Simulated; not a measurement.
# CdO monolayer: modes against uniaxial strain along a, the zigzag direction, with the width clamped

Aim: how do the optical modes of CdO monolayer shift and split under this strain?

Program: an electronic-structure code. Level of theory: DFT LDA, scalar-relativistic, plane waves, PAW; PAW set soft_1. Results are calculated unless marked as measured.

## 1. Starting point

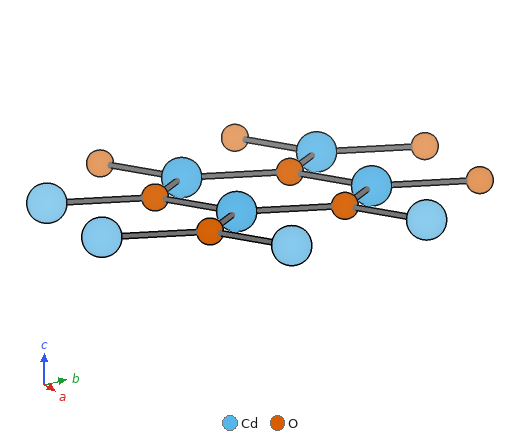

Start, viewed slightly off an axis; cadmium blue, oxygen orange. 2×2×1 cells are drawn. Some periodic images of atoms are drawn too.

The cell holds 2 atoms: 1 Cd and 1 O. Its edges and angles: a = 3.660 Å, b = 3.660 Å, c = 23.800 Å, α = 90.0°, β = 90.0°, γ = 120.0°. Vacuum lies along c. The height across the vacuum is the one that the program set for its solve, not the one typed.

## 2. Bringing the structure to rest

Harmonic phonons are second derivatives at a point where the forces vanish, and they are wanted at zero stress, so atoms and cell are relaxed first. The program lengthens the typed cell of 20.0 Å along the normal to 23.8 Å, as its cut-off of the electrostatics needs, and moves no atom.

File input.yaml:

```yaml
crystal:
  lattice:
    - [3.66, 0.0, 0.0]
    - [-1.83, 3.16965, 0.0]
    - [0.0, 0.0, 20.0]
  atoms:
    - { symbol: Cd, position: [0.333333, 0.666667, 0.5] }
    - { symbol: O, position: [0.666667, 0.333333, 0.5] }
  periodic: [true, true, false]
kpoints:
  mp_grid: { grid: [9, 9, 1] }
hamiltonian:
  xc: lda
  pseudopotentials: { kind: paw, paw: { folder: soft_1 }, xc_functional: pbe }
scf:
  occupations: { method: gaussian, width: 0.02 }
output:
  forces: true
  stress: true
  eigenvalues: true
  write_density: true
  write_potential: true
  elf: true
  volumetric_format: npy
relax:
  adjacent_minimum: "off"
  f_tol: 0.005
  max_steps: 80
  cell: { stress_2d_tol: 0.02 }
```

The run is started by

```
dft run input.yaml --threads 4 --pin off --max-ram 16384MiB --backend cpu --events-out ev --progress --plain --runs-dir out
```

Numbers of over 12 decimals in the logs are rounded to 6 here.

The program printed:

```text
Warning: crystal.periodic: the lattice vector that does not repeat stood 0.000° off the slab's normal, 20.000 Å along it as the deck builds it. The run solves the slab on a vector along the normal, 23.800 Å long, with every atom where it was (on the deck's vector they left 20.00 Å outside them, and the widest stretch free of ions among them is 0.00 Å). A fractional position that the run reports is one of the run's ce [...]
Warning: the atoms were moved onto the symmetric positions of the space group found under crystal.symmetry.tolerance 1.0e-5 (fractional; no operation is sought that the atoms, as they stand in a round, miss by more than twice it, and no atom is moved by as much as it), and the run uses the moved positions. Before a round's move an operation carried an atom to 3.66e-6 Å from where it should land, the largest such dist [...]
crystal.periodic: the lattice vector that does not repeat stood 0.000° off the slab's normal, 20.000 Å along it as the deck builds it. The run solves the slab on a vector along the normal, 23.800 Å long, with every atom where it was (on the deck's vector they left 20.00 Å outside them, and the widest stretch free of ions among them is 0.00 Å). A fractional position that the run reports is one of the run's cell, which [...]
Engine: dft, aarch64-unknown-linux-gnu
Pseudopotentials: kind: paw
Pseudopotential: Cd, paw, valence charge 20, recommended cutoff 420 eV (normal), soft_1/Cd.paw
Pseudopotential: O, paw, valence charge 6, recommended cutoff 420 eV (normal), soft_1/O.paw
Functional definition: SPW92
  exchange = slater_x
  correlation = pw_c
Crystal: 2 atoms, lattice volume = 276.102 Å³
Basis set: ecut = 420 eV, 5347 PW (Γ)
Bands: 17, of which v1, the nominal top of the filled ones, is band 13 counted from 1 (12 counted from 0)
Symmetry: 12 space group operations
Space group: P-6m2 (ITA 187), of the structure as read, at distance tolerance 6.5e-5 Å
k-points: 12 of 81 (time reversal used)
Non-local potential: Cd, projectors of the file, l = 0: 3, l = 1: 2, l = 2: 2, l = 3: 1
Non-local potential: O, projectors of the file, l = 0: 2, l = 1: 2, l = 2: 1
PAW form: soft (Blöchl's): semilocal exchange-correlation on the pseudo side does not see the compensation charge
PAW frozen core: Cd, regenerated for the run's functional, and the local potential with it (the file was generated under x = pbe(κ = 0.804, μ = 0.219515), c = pbe(β = 0.066725))
PAW frozen core: O, regenerated for the run's functional, and the local potential with it (the file was generated under x = pbe(κ = 0.804, μ = 0.219515), c = pbe(β = 0.066725))
PAW one-centre angular grid: Cd, 590 points (default); XC on 64 Gauss nodes
PAW one-centre angular grid: O, 110 points (default); XC on 64 Gauss nodes
Initial density: superposition of atomic densities (neutral atoms: chi_scale 0, normalization atom)
Initial wavefunctions: pseudopotential atomic-orbital guess
Functional: x = slater, c = lda
SCF iter   1: F=—  HF=-8674.068551 eV  |F-HF|=—  |Δ(HF+E_count)|=         —  Δρ=4.94e-2  dr2=8.59e0  ethr=3.10e-3  ⟨swp⟩=8.9  Hψ=1369  notcnv=0
preconditioner: auto → none  [insulator: Δε(μ)=2.604 eV  Ē_g=12.769 eV  σ=0.020 eV  W_gap=1.00  n_scr=12 (ndim 8)  ℏωp=9.5 eV  f_vac=0.816  D(μ)=0.00/eV (n_scr^D=0)  ε∞_Penn≈1.6]
SCF iter   2: F=—  HF=-8673.736849 eV  |F-HF|=—  |Δ(HF+E_count)|=   3.32e-1  Δρ=6.45e-2  dr2=9.68e0  ethr=3.10e-3  ⟨swp⟩=4.3  Hψ=592  notcnv=0  defer=1
preconditioner: auto → LDOS  [metal: Δε(μ)=0.001 eV  Ē_g=11.524 eV  σ=0.020 eV  W_gap=0.02  n_scr=12 (ndim 8)  ℏωp=9.5 eV  f_vac=0.831  D(μ)=1.39/eV (n_scr^D=6)  β→1.0]
SCF iter   3: F=—  HF=-8671.837689 eV  |F-HF|=—  |Δ(HF+E_count)|=    1.90e0  Δρ=5.71e-3  dr2=9.43e-2  ethr=3.10e-3  ⟨swp⟩=3.8  Hψ=557  notcnv=0
SCF iter   4: F=—  HF=-8671.831521 eV  |F-HF|=—  |Δ(HF+E_count)|=   6.17e-3  Δρ=5.01e-3  dr2=1.24e-1  ethr=3.63e-4  ⟨swp⟩=3.2  Hψ=513  notcnv=0
SCF iter   5: F=—  HF=-8671.808099 eV  |F-HF|=—  |Δ(HF+E_count)|=   2.34e-2  Δρ=2.60e-3  dr2=3.22e-2  ethr=3.63e-4  ⟨swp⟩=2.8  Hψ=276  notcnv=0
SCF iter   6: F=—  HF=-8671.802290 eV  |F-HF|=—  |Δ(HF+E_count)|=   5.81e-3  Δρ=5.21e-4  dr2=1.54e-3  ethr=1.24e-4  ⟨swp⟩=3.3  Hψ=331  notcnv=0
SCF iter   7: F=—  HF=-8671.802080 eV  |F-HF|=—  |Δ(HF+E_count)|=   2.10e-4  Δρ=1.19e-4  dr2=4.13e-5  ethr=5.93e-6  ⟨swp⟩=2.4  Hψ=446  notcnv=0
SCF iter   8: F=—  HF=-8671.802096 eV  |F-HF|=—  |Δ(HF+E_count)|=   1.60e-5  Δρ=5.83e-5  dr2=5.37e-6  ethr=1.59e-7  ⟨swp⟩=3.4  Hψ=448  notcnv=0
SCF iter   9: F=—  HF=-8671.802094 eV  |F-HF|=—  |Δ(HF+E_count)|=   1.27e-6  Δρ=2.78e-5  dr2=2.96e-6  ethr=2.07e-8  ⟨swp⟩=2.5  Hψ=340  notcnv=0
SCF iter  10: F=—  HF=-8671.802094 eV  |F-HF|=—  |Δ(HF+E_count)|=   5.17e-7  Δρ=5.35e-6  dr2=1.08e-7  ethr=3.85e-10  ⟨swp⟩=13.5  Hψ=1989  notcnv=0
SCF iter  11: F=-8671.802094 eV  HF=-8671.802094 eV  |F-HF|=1.66e-9  |Δ(HF+E_count)|=   2.00e-8  Δρ=8.14e-7  dr2=1.91e-9  ethr=3.85e-10  ⟨swp⟩=11.3  Hψ=1419  notcnv=0
SCF 1 converged in 11 iterations: F = -8671.802094 eV  dr2 = 1.91e-9
  greatest PAW one-centre occupation: 1.001 electrons in one spin orbital (limit 2), on the Cd atom at site 0 (counted from 0), in its partial waves of l = 0
relax step   1: F+E_penalty+E_count = -8671.80209378 eV  Δ(F+E_penalty+E_count) = +0.000e0 eV  max|allowed force component| = 1.434e-16 eV/Å  Δτ_max = 0.0000 Å  P = -2.828 N/m  Ω = 276.102 Å³  fix = [c, alpha, beta]  reactions: c -0.000 N/m  (11 SCF iters, dr2 threshold 1.00e-7 eV, accepted)
Crystal: 2 atoms, lattice volume = 267.348 Å³
Basis set: ecut = 420 eV, 5143 PW (Γ)
Initial density: handed on by an earlier stage of this run
Initial wavefunctions: those handed on with the density
iter 1 solved again at ethr=6.16e-5 eV; its pass at ethr=3.10e-3 eV (dr2=1.60e-2 eV) is discarded
SCF iter   1: F=—  HF=-8671.852176 eV  |F-HF|=—  |Δ(HF+E_count)|=         —  Δρ=2.44e-3  dr2=1.58e-2  ethr=6.16e-5  ⟨swp⟩=2.1  Hψ=1388  notcnv=0
preconditioner: auto → none  [insulator: Δε(μ)=0.796 eV  Ē_g=12.035 eV  σ=0.020 eV  W_gap=1.00  n_scr=14 (ndim 8)  ℏωp=9.6 eV  f_vac=0.831  D(μ)=0.00/eV (n_scr^D=0)  ε∞_Penn≈1.6]
SCF iter   2: F=—  HF=-8671.852804 eV  |F-HF|=—  |Δ(HF+E_count)|=   6.28e-4  Δρ=2.82e-3  dr2=1.87e-2  ethr=6.09e-5  ⟨swp⟩=2.9  Hψ=383  notcnv=0
SCF iter   3: F=—  HF=-8671.848890 eV  |F-HF|=—  |Δ(HF+E_count)|=   3.91e-3  Δρ=2.87e-4  dr2=1.04e-4  ethr=6.09e-5  ⟨swp⟩=2.8  Hψ=388  notcnv=0
SCF iter   4: F=—  HF=-8671.848876 eV  |F-HF|=—  |Δ(HF+E_count)|=   1.38e-5  Δρ=8.09e-5  dr2=1.28e-5  ethr=4.01e-7  ⟨swp⟩=3.2  Hψ=429  notcnv=0
[...]
Basis set: ecut = 420 eV, 5089 PW (Γ)
iter 1 solved again at ethr=1.75e-5 eV; its pass at ethr=3.10e-3 eV (dr2=4.54e-3 eV) is discarded
SCF iter   1: F=—  HF=-8671.856291 eV  |F-HF|=—  |Δ(HF+E_count)|=         —  Δρ=1.35e-3  dr2=4.78e-3  ethr=1.75e-5  ⟨swp⟩=2.0  Hψ=1376  notcnv=0
preconditioner: auto → none  [insulator: Δε(μ)=0.738 eV  Ē_g=12.076 eV  σ=0.020 eV  W_gap=1.00  n_scr=14 (ndim 8)  ℏωp=9.7 eV  f_vac=0.832  D(μ)=0.00/eV (n_scr^D=0)  ε∞_Penn≈1.6]
SCF iter   2: F=—  HF=-8671.856419 eV  |F-HF|=—  |Δ(HF+E_count)|=   1.28e-4  Δρ=1.52e-3  dr2=5.33e-3  ethr=1.75e-5  ⟨swp⟩=2.5  Hψ=371  notcnv=0
SCF iter   3: F=—  HF=-8671.855281 eV  |F-HF|=—  |Δ(HF+E_count)|=   1.14e-3  Δρ=1.34e-4  dr2=2.24e-5  ethr=1.75e-5  ⟨swp⟩=2.4  Hψ=335  notcnv=0
SCF iter   4: F=—  HF=-8671.855271 eV  |F-HF|=—  |Δ(HF+E_count)|=   9.85e-6  Δρ=5.48e-5  dr2=5.31e-6  ethr=8.63e-8  ⟨swp⟩=3.6  Hψ=437  notcnv=0
SCF iter   5: F=—  HF=-8671.855270 eV  |F-HF|=—  |Δ(HF+E_count)|=   1.30e-6  Δρ=1.27e-5  dr2=2.30e-7  ethr=2.04e-8  ⟨swp⟩=2.6  Hψ=325  notcnv=0
SCF iter   6: F=-8671.855270 eV  HF=-8671.855270 eV  |F-HF|=6.11e-9  |Δ(HF+E_count)|=   5.49e-8  Δρ=2.03e-6  dr2=8.08e-9  ethr=7.69e-10  ⟨swp⟩=14.3  Hψ=1744  notcnv=0
SCF 3 converged in 6 iterations: F = -8671.855270 eV  dr2 = 8.08e-9
relax step   3: F+E_penalty+E_count = -8671.85527007 eV  Δ(F+E_penalty+E_count) = -6.398e-3 eV  max|allowed force component| = 1.743e-16 eV/Å  Δτ_max = 0.0000 Å  P = +0.140 N/m  Ω = 262.771 Å³  energy of the carried Pulay correction = +3.255e-3 eV  fix = [c, alpha, beta]  reactions: c +0.000 N/m  (6 SCF iters, dr2 threshold 2.00e-7 eV, accepted)
[...]
relax step   4: F+E_penalty+E_count = -8671.85523814 eV  Δ(F+E_penalty+E_count) = +3.193e-5 eV  max|allowed force component| = 1.708e-16 eV/Å  Δτ_max = 0.0000 Å  P = +0.004 N/m  Ω = 263.290 Å³  energy of the carried Pulay correction = +3.125e-3 eV  fix = [c, alpha, beta]  reactions: c +0.000 N/m  (5 SCF iters, dr2 threshold 4.87e-8 eV, accepted)
[...]
relax step   5: F+E_penalty+E_count = -8671.85292166 eV  Δ(F+E_penalty+E_count) = +2.316e-3 eV  max|allowed force component| = 1.709e-16 eV/Å  Δτ_max = 0.0000 Å  P = -0.040 N/m  Ω = 263.290 Å³  fix = [c, alpha, beta]  reactions: c -0.000 N/m  stress off target by 3.99e-2 N/m on what of the cell is left free  SCF on the basis re-selected at this cell (its energy is not comparable with the rows above)  (7 SCF iters)
[...]
relax step   6: F+E_penalty+E_count = -8671.85296529 eV  Δ(F+E_penalty+E_count) = -4.362e-5 eV  max|allowed force component| = 1.706e-16 eV/Å  Δτ_max = 0.0000 Å  P = -0.001 N/m  Ω = 263.142 Å³  energy of the carried Pulay correction = +3.559e-5 eV  fix = [c, alpha, beta]  reactions: c -0.000 N/m  (5 SCF iters, dr2 threshold 3.98e-9 eV, accepted)
iter 1 solved again at ethr=1.26e-6 eV; its pass at ethr=3.10e-3 eV (dr2=3.27e-4 eV) is discarded
SCF iter   1: F=—  HF=-8671.852921 eV  |F-HF|=—  |Δ(HF+E_count)|=         —  Δρ=1.01e-6  dr2=8.21e-10  ethr=1.26e-6  ⟨swp⟩=4.7  Hψ=2131  notcnv=0
eigensolver tolerance schedule: the retry pair's looser diagonalisation over-reported the residual by 397921.33 of it (diagonalisation noise at an unbounded share of the residual, at the tolerance the schedule requests for it); recorded, not acted on — ethr = c·dr2/N_el stays at c = 1.0e-1
preconditioner: auto → none  [insulator: Δε(μ)=0.693 eV  Ē_g=12.040 eV  σ=0.020 eV  W_gap=1.00  n_scr=14 (ndim 8)  ℏωp=9.7 eV  f_vac=0.833  D(μ)=0.00/eV (n_scr^D=0)  ε∞_Penn≈1.7]
SCF iter   2: F=—  HF=-8671.852952 eV  |F-HF|=—  |Δ(HF+E_count)|=   3.03e-5  Δρ=5.14e-7  dr2=2.65e-10  ethr=3.16e-12  ⟨swp⟩=6.0  Hψ=785  notcnv=0
SCF iter   3: F=—  HF=-8671.852952 eV  |F-HF|=—  |Δ(HF+E_count)|=  4.73e-11  Δρ=2.90e-7  dr2=5.54e-11  ethr=1.02e-12  ⟨swp⟩=2.2  Hψ=336  notcnv=0
SCF iter   4: F=—  HF=-8671.852952 eV  |F-HF|=—  |Δ(HF+E_count)|=  1.09e-11  Δρ=1.52e-7  dr2=4.26e-11  ethr=1.00e-12  ⟨swp⟩=2.2  Hψ=253  notcnv=0
SCF iter   5: F=—  HF=-8671.852952 eV  |F-HF|=—  |Δ(HF+E_count)|=  7.28e-12  Δρ=6.93e-8  dr2=5.79e-12  ethr=1.00e-12  ⟨swp⟩=1.8  Hψ=232  notcnv=0
SCF iter   6: F=-8671.852952 eV  HF=-8671.852952 eV  |F-HF|=7.28e-12  |Δ(HF+E_count)|=  1.09e-11  Δρ=1.11e-8  dr2=1.32e-13  ethr=1.00e-12  ⟨swp⟩=9.4  Hψ=1197  notcnv=0
SCF 7 converged in 6 iterations: F = -8671.852952 eV  dr2 = 1.32e-13
relax step   7: F+E_penalty+E_count = -8671.85295156 eV  Δ(F+E_penalty+E_count) = +1.373e-5 eV  max|allowed force component| = 1.706e-16 eV/Å  Δτ_max = 0.0000 Å  P = -0.002 N/m  Ω = 263.142 Å³  fix = [c, alpha, beta]  reactions: c -0.000 N/m  stress off target by 1.80e-3 N/m on what of the cell is left free  SCF on the basis re-selected at this cell (its energy is not comparable with the rows above)  (6 SCF iters)
basis re-selected at this cell: Δ(F+E_penalty+E_count) = +1.373e-5 eV, ΔP = -0.000 N/m vs the last step (what re-selecting the basis moved, of the pressure what is left beyond the Pulay correction that the steps carried, after the strain that the cell walked since its last selection, with what the two solves' SCF thresholds leave and, on support functions, any second-order correction that the steps lacked; it is no m [...]
WARN: The output density's exchange-correlation potential varies sharply where the density is thin. Do not read a vacuum level from v_tot or v_xc, or from such a field of the output density. On a cell that repeats whose density bears no net charge and no dipole along the vacuum's axis use v_es (v_loc + v_h of the components); under efield.dipole_correction with no amplitude use v_es + v_field, which holds any externa [...]
SCF converged after 6 iterations
Free energy (F): -8671.852952 eV
Harris-Foulkes:  -8671.852952 eV  (|F-HF|=7.28e-12)
Internal energy: -8671.852952 eV  (E = F + TS)
E sigma→0 (E₀):  -8671.852952 eV
Fermi energy:    -4.878329 eV
--- Per-component energies (eV) ---
  E_band       = -818.810982
  E_kinetic    = 607.075975
  E_local      = -33544.342393  (includes V_loc(G=0)·N_el)
  E_nonlocal   = 183.127370
  E_hartree    = 16411.440209
  E_xc         = -224.530095
  E_vxc        = -284.630018  (∫ρ·V_xc dr)
  E_paw        = -4115.006563  (= ΣΔE_a)
  E_vpaw       = -602.923471  (= ΣTr[D̂ρ^β])
  E_aug_tail   = 0.001159  (compensation charges beyond the density's cutoff)
  E_ewald      = 12009.517895
  E_core_change = 0.863491  (= ΣΔE_core)
  E_smearing   = -0.000000  (= −TS)
  E_closure    = 0.000000  (closes the sum)
  Σ components = -8671.852952   (vs F -8671.852952, Δ=0.00e0)
--- Forces (eV/Å), atoms counted from 1 ---
  atom   1  Cd     0.00000000    -0.00000000     0.00000000
  atom   2  O      0.00000000     0.00000000    -0.00000000
  max |Σ_I F_I| component: 3.26e-16 eV/Å
--- 2D stress c σ (N/m, compression-positive) ---
       -0.001802      -0.000000       0.000000
        0.000000      -0.001802      -0.000000
        0.000000      -0.000000      -0.000000
  P = ½ c Tr σ = -0.0018 N/m
--- Band table (eV; the first three rows and the last of 12) ---
  k-point 0: bands = [... 9 lower, -11.6501, -7.4456, -5.2250, -5.2250, -4.5321, -1.1387 (-1.1389°), -0.0479, 0.3839]
  k-point 1: bands = [... 9 lower, -11.6241, -7.2903, -5.9472, -5.4357, -3.8444, -1.0356 (-1.0357°), 0.1557, 0.5630]
  k-point 2: bands = [... 9 lower, -11.5628, -7.0369, -6.9023, -5.9702, -2.8152, -0.7376 (-0.7376°), 0.7587, 1.1043]
  k-point 11: bands = [... 9 lower, -10.9442, -8.8396, -8.5825, -5.9819, 0.7974, 0.8377, 2.2874, 3.2332]
  ° read free of the cell's end (the report's vacuum.weakly_bound_levels)
--- Relaxed structure (5 steps of the walk, 5 accepted, 2 SCFs on fresh bases) ---
  F+E_penalty+E_count = -8671.85295156 eV   max|allowed force component| = 1.706e-16 eV/Å   (the final SCF, on the basis selected at the relaxed cell)
  cell:  # Å, volume = 263.1421 Å³
    - [3.573069, 0.0, 0]
    - [-1.786534, 3.094368, 0]
    - [0, 0, 23.8]
  atoms:
    - { symbol: Cd, position: [0.333333, 0.666667, 0.420168] }
    - { symbol: O, position: [0.666667, 0.333333, 0.420168] }
```

Wall time 12 s (4 threads of Arm Neoverse V1, shared host); peak memory 0.49 GiB; 44 s of CPU time.

Step by step:

```tsv
step	energy less that of the first step (eV)	largest force component (eV/Å)	volume (Å³)
1	0.0000	0.0000	276.10
2	-0.0468	0.0000	267.35
3	-0.0532	0.0000	262.77
4	-0.0531	0.0000	263.29
5*	-0.0508	0.0000	263.29
6	-0.0509	0.0000	263.14
7*	-0.0509	0.0000	263.14
```

Relaxation steps marked * repeat the geometry before them on a plane-wave basis chosen anew for their cell, so energy and pressure can jump there.

The run keeps the 12 symmetry operations that it works with, so distortions that break them were not tested.

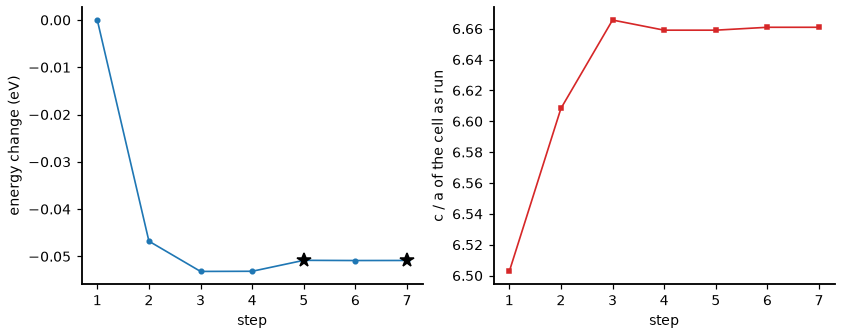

Energy and cell shape along the relaxation. Stars mark steps on a basis chosen anew.

```tsv
cell as run	before	after	change
a (Å)	3.660	3.573	-2.4 %
b (Å)	3.660	3.573	-2.4 %
```

Final coordinates:

```xyz
2
Lattice="3.5731 0.0000 0.0000 -1.7865 3.0944 0.0000 0.0000 0.0000 23.8000" Properties=species:S:1:pos:R:3
Cd    0.0000    2.0629   10.0000
O     1.7865    1.0315   10.0000
```

Numbers from this step:

```yaml
gap_on_the_k_mesh: 0.6929 eV
area_per_atom: 5.528 Å²
```

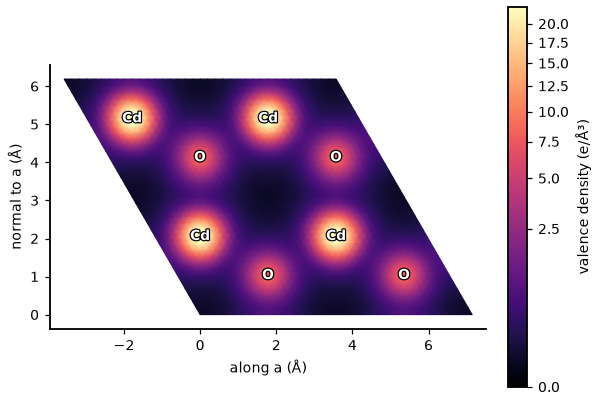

Valence density in the ab plane at fractional z = 0.420, with atoms of Cd and O within 0.2 Å of it. It is the smooth field of the valence electrons, not physical close to the nuclei. The colour scale is stretched toward low values.

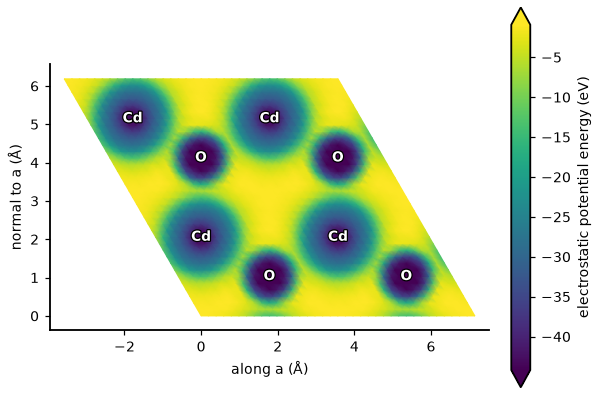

Electrostatic potential energy in the ab plane at fractional z = 0.420, with atoms of Cd and O within 0.2 Å of it. With pseudopotentials it is smooth inside the atoms' cores, unlike the true potential.

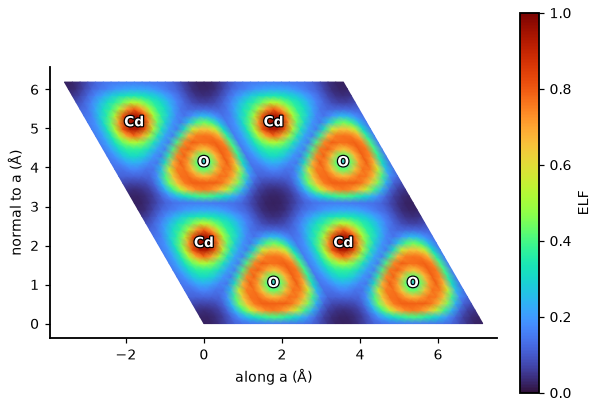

ELF in the ab plane at fractional z = 0.420, with atoms of Cd and O within 0.2 Å of it. It is the smooth field of the valence electrons, not physical close to the nuclei.

The cell shrank by 2.4 % in its periodic edges.

(Part 1 of 3 ends here.)

[Logs are printed without paths, hosts, clocks, repeated set-up lines and the standing remarks that a program may print on its own settings, such as how far it seeks lower states.]

[Hosts, paths, dates, database ids (printed as entryN), source tags and the programs' standing remarks are cut or masked in the printed files.]
